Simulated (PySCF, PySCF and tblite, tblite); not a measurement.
**3-fluoro-2-methylaniline (C₇H₈FN): a path driven as rotation about a bond, and NMR exchange**

How fast is rotation about a bond in 3-fluoro-2-methylaniline (C₇H₈FN) (`Cc1c(N)cccc1F`), and when do the exchanging lines merge?

Computed with tblite 0.8.0 (tight binding) and PySCF 2.14.0 (DFT, with response routines of our own); each step states its level. Atoms count from 0 throughout.

## Step 1: The starting structure

17 atoms, charge 0, multiplicity 1; geometry from: force field or distance geometry start.

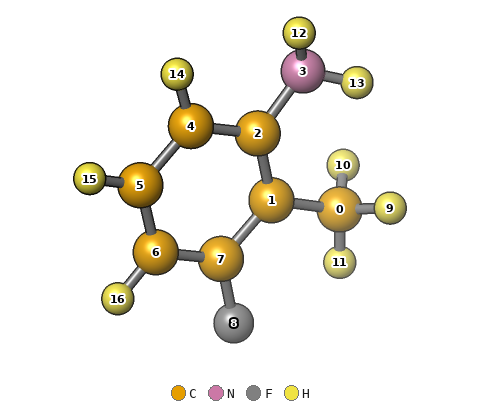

The starting geometry (carbon amber, nitrogen pink, fluorine grey, hydrogen yellow), atoms numbered.

## Step 2: GFN2-xTB relaxation, start minimum

Job settings and geometry (Å):

```
{"job": {"xc": "GFN2-xTB", "basis": "xTB", "kind": "relax"}, "charge": 0, "multiplicity": 1}
C     -2.497200     1.158300     0.847800
C     -1.185600     0.726600     0.285700
C     -0.526000    -0.443600     0.757700
N     -1.154000    -1.307300     1.653900
C      0.653700    -0.849100     0.138800
C      1.253700    -0.068600    -0.860100
C      0.655000     1.118300    -1.267100
C     -0.550100     1.499500    -0.689100
F     -1.126900     2.625200    -1.120600
H     -2.407800     1.424900     1.910400
H     -3.250000     0.360300     0.742100
H     -2.903400     2.034100     0.325100
H     -0.511000    -1.930300     2.153300
H     -1.789800    -0.862500     2.302900
H      1.122000    -1.776400     0.420000
H      2.187100    -0.390800    -1.301900
H      1.105100     1.739200    -2.028100
```

The run is started by

```
$ OMP_NUM_THREADS=1 python ens_run.py task.json out
```

The driver reads the study from task.json and runs its stages one after another.

The program printed:

```text
step      E/eV     max force
  0    -726.91184    1.268
  1    -726.95801    0.557
  2    -726.97258    0.354
  3    -726.98422    0.171
  4    -726.98785    0.156
  5    -726.99040    0.112
  6    -726.99214    0.114
  7    -726.99345    0.078
  8    -726.99393    0.044
  9    -726.99423    0.047
 10    -726.99458    0.055
 11    -726.99498    0.055
 12    -726.99528    0.041
 13    -726.99550    0.040
 14    -726.99575    0.051
 15    -726.99611    0.063
 16    -726.99648    0.050
 17    -726.99672    0.041
 18    -726.99684    0.028
 19    -726.99694    0.030
 20    -726.99702    0.027
 21    -726.99709    0.022
 22    -726.99714    0.025
 23    -726.99719    0.021
 24    -726.99725    0.025
 25    -726.99730    0.019
 26    -726.99735    0.021
 27    -726.99739    0.020
 28    -726.99744    0.019
 29    -726.99748    0.017
 30    -726.99751    0.014
 31    -726.99754    0.012
 32    -726.99757    0.018
 33    -726.99760    0.019
 34    -726.99763    0.012
 35    -726.99765    0.011
 36    -726.99766    0.012
 37    -726.99767    0.011
 38    -726.99769    0.012
 39    -726.99771    0.011
 40    -726.99772    0.011
 41    -726.99774    0.011
 42    -726.99775    0.009
 43    -726.99776    0.007
 44    -726.99777    0.007
 45    -726.99777    0.007
 46    -726.99778    0.009
 47    -726.99779    0.008
 48    -726.99780    0.006
 49    -726.99780    0.005
 50    -726.99780    0.005
 51    -726.99781    0.006
 52    -726.99781    0.007
 53    -726.99782    0.006
 54    -726.99782    0.007
 55    -726.99783    0.009
 56    -726.99784    0.008
 57    -726.99785    0.008
 58    -726.99786    0.005
 59    -726.99786    0.004
 60    -726.99786    0.004
 61    -726.99787    0.004
 62    -726.99787    0.004
 63    -726.99787    0.004
 64    -726.99787    0.004
 65    -726.99787    0.003
 66    -726.99788    0.003
 67    -726.99788    0.003
```

Relaxing gained 0.086 eV and moved the atoms by 0.05 Å on average (rms).

## Step 3: Relaxed scan, rotation

Job settings and geometry (Å):

```
{"job": {"xc": "GFN2-xTB", "basis": "xTB", "coordinate": [["t", [1, 2, 3, 12], 0.25], ["t", [1, 2, 3, 13], 0.25], ["t", [4, 2, 3, 12], 0.25], ["t", [4, 2, 3, 13], 0.25]], "kind": "drive"}, "charge": 0, "multiplicity": 1}
C     -2.495334     1.154719     0.870545
C     -1.183447     0.722359     0.283889
C     -0.545682    -0.452032     0.714676
N     -1.150372    -1.266875     1.649377
C      0.668885    -0.829544     0.141189
C      1.257207    -0.064258    -0.845377
C      0.648735     1.099418    -1.279944
C     -0.555317     1.461986    -0.704495
F     -1.146212     2.604487    -1.135194
H     -2.390524     1.373860     1.934776
H     -3.242258     0.370178     0.751949
H     -2.852958     2.051996     0.373657
H     -0.553228    -1.948191     2.088966
H     -1.812664    -0.830209     2.268376
H      1.146355    -1.737486     0.480432
H      2.197395    -0.372594    -1.276209
H      1.084168     1.719985    -2.045719
```

The program printed:

```text
point  coordinate     E/eV
  0     11.400     -726.97420
  1     26.200     -726.91227
  2     41.100     -726.82920
  3     56.200     -726.74659
  4     71.500     -726.68470
  5     86.700     -726.65724
  6    102.100     -726.66793
  7    117.400     -726.71627
  8    132.600     -726.79379
  9    147.600     -726.88051
 10    162.300     -726.95256
 11    177.000     -726.99178
```

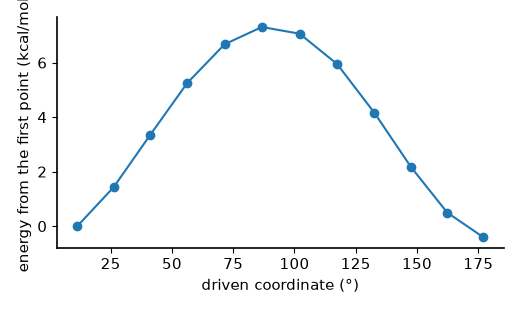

Energy along the scan.

## Step 4: Nudged elastic band, leg 1

The job, as its differences from that of step 3:

```diff
@@ -1,2 +1,2 @@
-{"job": {"xc": "GFN2-xTB", "basis": "xTB", "coordinate": [["t", [1, 2, 3, 12], 0.25], ["t", [1, 2, 3, 13], 0.25], ["t", [4, 2, 3, 12], 0.25], ["t", [4, 2, 3, 13], 0.25]], "kind": "drive"}, "charge": 0, "multiplicity": 1}
+{"job": {"xc": "GFN2-xTB", "basis": "xTB", "kind": "neb"}, "charge": 0, "multiplicity": 1}
 C     -2.495334     1.154719     0.870545
```

The program printed:

```text
image   E - E0 / eV
  0       0.0000
  1       0.1105
  2       0.2804
  3       0.3408
  4       0.2437
  5       0.0716
  6      -0.0000
```

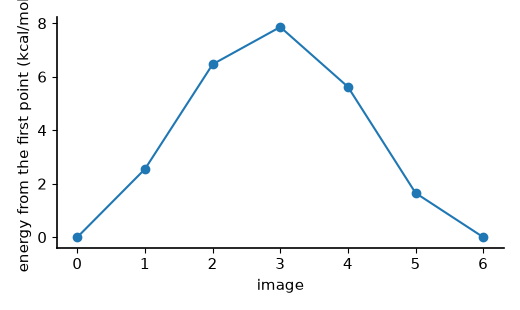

Energy along the band.

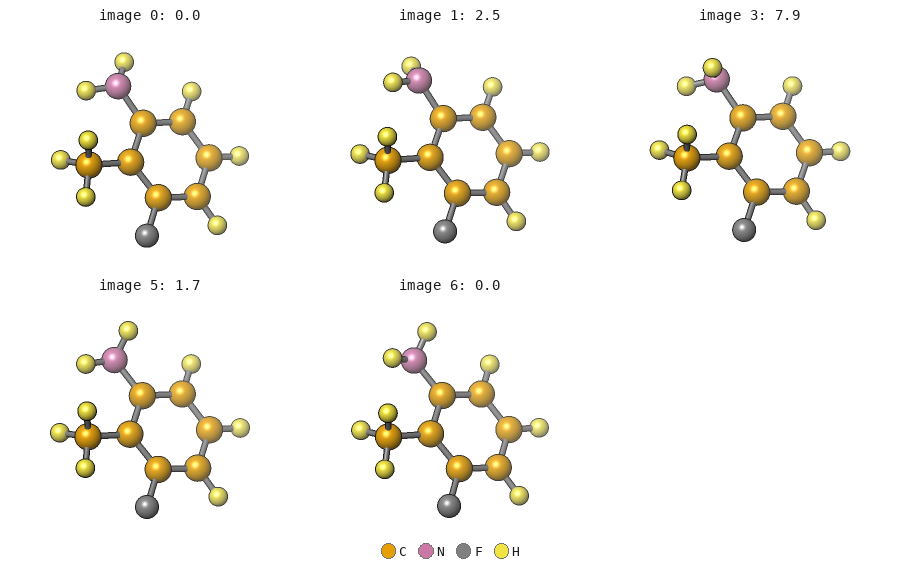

Images along the band, with energies in kcal/mol.

## Step 5: Saddle search, leg 1

Job settings and geometry (Å):

```
{"job": {"xc": "GFN2-xTB", "basis": "xTB", "kind": "saddle"}, "charge": 0, "multiplicity": 1}
C     -1.765493     0.838251     0.721417
C     -0.478764     0.414896     0.079686
C      0.163393    -0.771537     0.455778
N     -0.339440    -1.602791     1.499915
C      1.330674    -1.170183    -0.180355
C      1.887579    -0.397148    -1.182647
C      1.281929     0.788209    -1.557655
C      0.114492     1.167696    -0.923422
F     -0.470380     2.330276    -1.302571
H     -1.644407     0.953709     1.799172
H     -2.538561     0.087278     0.548566
H     -2.105422     1.783818     0.309001
H     -0.464763    -1.058976     2.349434
H     -1.251599    -1.975024     1.251477
H      1.788733    -2.095412     0.130337
H      2.796007    -0.713497    -1.671332
H      1.696023     1.420438    -2.326801
```

The program printed:

```text
step      E/eV     max force
  0    -726.65708   0.0267
  1    -726.65727   0.0887
  2    -726.65726   0.0177
  3    -726.65748   0.0173
  4    -726.65750   0.0086
  5    -726.65750   0.0022
lowest wavenumbers (cm-1): -294.2 118.9 132.9 222.1 269.0 286.0
```

Point group Cs; 1 imaginary mode, 294i cm⁻¹, carried by H12, H13. Steps downhill from it reached both ends.

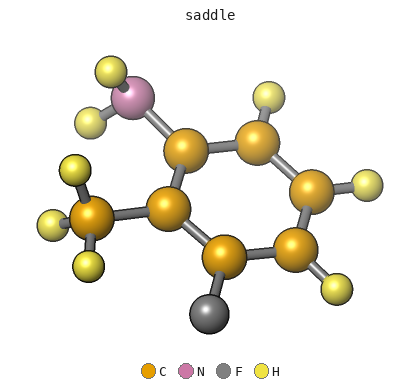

The saddle point.

## Step 6: Saddle search, other pyramid

Job settings and geometry (Å):

```
{"job": {"xc": "GFN2-xTB", "basis": "xTB", "kind": "saddle"}, "charge": 0, "multiplicity": 1}
C     -1.759868     0.844784     0.729233
C     -0.485249     0.409518     0.070873
C      0.157561    -0.775775     0.449700
N     -0.361238    -1.624971     1.472151
C      1.337326    -1.162371    -0.170773
C      1.897040    -0.387637    -1.170271
C      1.280151     0.786636    -1.561413
C      0.106116     1.159893    -0.935293
F     -0.488267     2.313125    -1.328037
H     -1.610010     0.979331     1.801493
H     -2.538412     0.093241     0.590092
H     -2.107303     1.783915     0.308511
H     -0.541771    -2.554310     1.102741
H      0.317359    -1.732783     2.220864
H      1.803228    -2.080906     0.147782
H      2.814521    -0.696717    -1.646536
H      1.689830     1.413516    -2.337247
```

The program printed:

```text
step      E/eV     max force
  0    -726.60726   0.6045
  1    -726.64952   0.0675
  2    -726.65022   0.0087
  3    -726.65022   0.0024
  4    -726.52636   1.5572
  5    -726.64652   0.3751
  6    -726.65155   0.0722
  7    -726.65174   0.0073
  8    -726.65186   0.0253
  9    -726.65209   0.0414
 10    -726.65189   0.0055
 11    -726.65210   0.0138
 12    -726.65233   0.0170
 13    -726.65257   0.0180
 14    -726.65282   0.0180
 15    -726.65310   0.0108
 16    -726.65346   0.0259
 17    -726.65385   0.0328
 18    -726.65426   0.0340
 19    -726.65468   0.0347
 20    -726.65514   0.0199
 21    -726.65565   0.0515
 22    -726.65540   0.0088
 23    -726.65573   0.0175
 24    -726.65605   0.0206
 25    -726.65639   0.0124
 26    -726.65679   0.0322
 27    -726.65657   0.0059
 28    -726.65682   0.0112
 29    -726.65705   0.0129
 30    -726.65728   0.0084
 31    -726.65757   0.0197
 32    -726.65784   0.0254
 33    -726.65810   0.0257
 34    -726.65832   0.0255
 35    -726.65853   0.0147
 36    -726.65869   0.0398
 37    -726.65864   0.0060
 38    -726.65874   0.0129
 39    -726.65883   0.0157
 40    -726.65891   0.0085
 41    -726.65894   0.0213
 42    -726.65896   0.0020
lowest wavenumbers (cm-1): -322.6 67.7 135.3 220.8 263.9 266.9
```

Point group Cs; 1 imaginary mode, 323i cm⁻¹, carried by H13, H12. Steps downhill from it reached both ends.

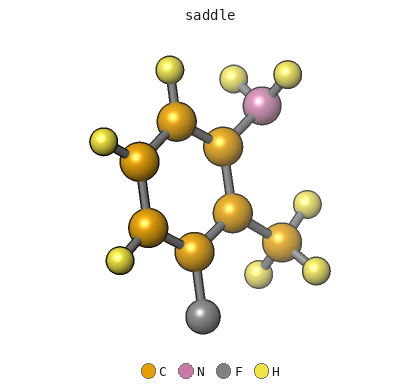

The saddle point.

## Step 7: Shieldings, start: PBE0/pcSseg-1

Job settings and geometry (Å):

```
{"job": {"kind": "nmr", "xc": "PBE0", "basis": "pcSseg-1", "pop": false}, "charge": 0, "multiplicity": 1}
C     -2.495334     1.154719     0.870545
C     -1.183447     0.722359     0.283889
C     -0.545682    -0.452032     0.714676
N     -1.150372    -1.266875     1.649377
C      0.668885    -0.829544     0.141189
C      1.257207    -0.064258    -0.845377
C      0.648735     1.099418    -1.279944
C     -0.555317     1.461986    -0.704495
F     -1.146212     2.604487    -1.135194
H     -2.390524     1.373860     1.934776
H     -3.242258     0.370178     0.751949
H     -2.852958     2.051996     0.373657
H     -0.553228    -1.948191     2.088966
H     -1.812664    -0.830209     2.268376
H      1.146355    -1.737486     0.480432
H      2.197395    -0.372594    -1.276209
H      1.084168     1.719985    -2.045719
```

The program printed:

```text
coarse grid: 14712 points
cycle   1  E = -425.5080578036  dE =  1.586e+00  |g| = 5.637e-01  |ddm| = 4.098e+00
cycle   2  E = -425.4889299668  dE =  1.913e-02  |g| = 6.735e-01  |ddm| = 1.155e+00
cycle   3  E = -425.5747587387  dE = -8.583e-02  |g| = 9.896e-02  |ddm| = 5.989e-01
cycle   4  E = -425.5768363975  dE = -2.078e-03  |g| = 4.003e-02  |ddm| = 1.455e-01
cycle   5  E = -425.5772320447  dE = -3.956e-04  |g| = 1.142e-02  |ddm| = 5.094e-02
cycle   6  E = -425.5772614348  dE = -2.939e-05  |g| = 3.054e-03  |ddm| = 1.286e-02
cycle   7  E = -425.5772636033  dE = -2.168e-06  |g| = 6.592e-04  |ddm| = 3.698e-03
final grid: 144032 points
cycle   8  E = -425.6340788627  dE = -4.545e-05  |g| = 8.889e-03  |ddm| = 5.098e-02
cycle   9  E = -425.6340728580  dE =  6.005e-06  |g| = 1.084e-02  |ddm| = 1.976e-02
cycle  10  E = -425.6340975634  dE = -2.471e-05  |g| = 1.558e-03  |ddm| = 1.119e-02
cycle  11  E = -425.6340979642  dE = -4.008e-07  |g| = 2.130e-04  |ddm| = 1.768e-03
cycle  12  E = -425.6340979694  dE = -5.213e-09  |g| = 1.373e-04  |ddm| = 2.834e-04
cycle  13  E = -425.6340979742  dE = -4.759e-09  |g| = 2.856e-05  |ddm| = 1.636e-04
cycle  14  E = -425.6340979744  dE = -2.018e-10  |g| = 9.065e-06  |ddm| = 3.751e-05
converged SCF energy = -425.6340979744

GIAO shielding tensors (ppm)
atom      isotropic    diamagn.    paramagn.     s11        s22        s33       span
  0 C      177.314     242.614     -65.300    162.675    183.369    185.898     23.223
  1 C       75.791     262.956    -187.166     15.100     48.230    164.042    148.942
  2 C       34.890     253.741    -218.851    -53.422      9.460    148.633    202.054
  3 N      191.735     317.558    -125.823    160.421    180.704    234.080     73.659
  4 C       74.635     255.163    -180.528    -11.129     72.174    162.860    173.989
  5 C       53.883     255.166    -201.284    -53.835     39.201    176.282    230.116
  6 C       77.438     257.574    -180.136     -2.698     67.074    167.938    170.636
  7 C       15.442     251.479    -236.037    -68.728     34.559     80.495    149.223
  8 F      295.659     479.637    -183.978    216.965    300.281    369.731    152.766
  9 H       30.138      28.008       2.131     25.445     27.914     37.056     11.611
 10 H       29.975      27.872       2.103     25.203     28.074     36.648     11.445
 11 H       28.637      28.140       0.497     22.188     29.286     34.437     12.249
 12 H       28.159      32.183      -4.024     20.967     26.780     36.731     15.764
 13 H       28.335      32.649      -4.314     20.376     29.059     35.568     15.192
 14 H       25.218      33.201      -7.984     21.218     25.661     28.773      7.555
 15 H       24.449      31.396      -6.947     21.189     25.554     26.604      5.415
 16 H       25.024      30.650      -5.626     21.412     26.102     27.557      6.144
```

It took 23 s on 1 thread of Arm Neoverse V2, shared host; peak memory 0.87 GiB.

In short: HOMO -6.04 eV, LUMO 0.07 eV; dipole 2.86 D.

(Part 1 of 2 ends here.)
